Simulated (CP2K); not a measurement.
# Methyloxirane: C 1s absorption

Methyloxirane (C₃H₆O) as a free molecule: its C 1s excitations, computed by linear-response time-dependent DFT in CP2K (PBE with 45 % exact exchange, aug-cc-pVDZ basis) at a relaxed geometry; the core level is corrected by the GW2X method. Each line is drawn as a Gaussian of 0.4 eV full width. Dashed lines mark the ionisation thresholds.

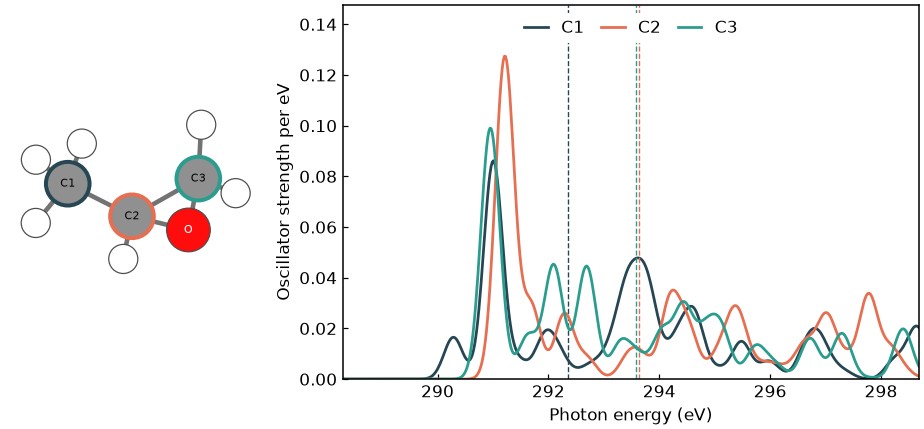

The first maxima lie at 290.3 eV, a weak one, for C1 (bonded to C and three H), 291.0 eV for C3 (bonded to C, O and two H) and 291.2 eV for C2 (bonded to two C, O and H). The levels of C3 and C2 are the deepest, with ionisation energies near 293.6 eV, against 292.3 eV for C1. C 1s lines computed in this way lie anywhere from about right to 2.5 eV too high, depending on the molecule; vibrations are left out. Lines above the threshold stand for a continuum and depend on the basis set.

Measured cost: 20 s on 2 threads of Arm Neoverse V2, shared host (CP2K, core-level spectrum, PBEh(45%), all-electron, C3H6O, 10 atoms, basis aug-cc-pVDZ).
